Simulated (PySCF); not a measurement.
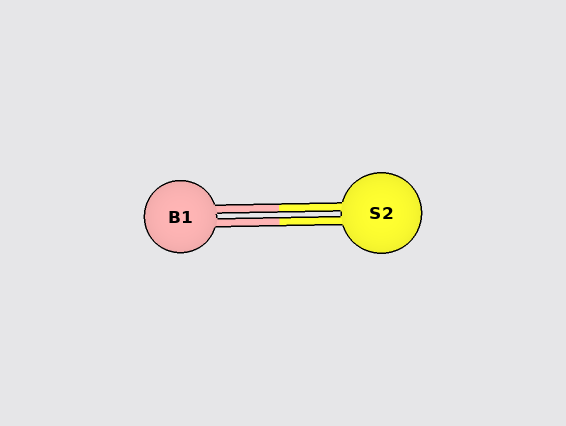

Charge 0, doublet. Computed geometry: PBE0-D3(BJ)/def2-SVP optimisation. No frequency run is at hand to confirm it as a minimum. Level of theory: UHF, pcH-1 on B S, non-relativistic (PySCF 2.14.0).

Give the isotropic hyperfine couplings (Fermi-contact term alone) of B1, S2.

```json
{"atom": "B1", "isotope": "11B", "a_iso (MHz)": "937.1"}
{"atom": "S2", "isotope": "33S", "a_iso (MHz)": "−18.8"}
```

The run warned: <S^2> over 10 % above the exact value.

Cost: the PySCF run behind this (2 atoms in its input) took 1.3 s (wall time) on one thread (processor not recorded).
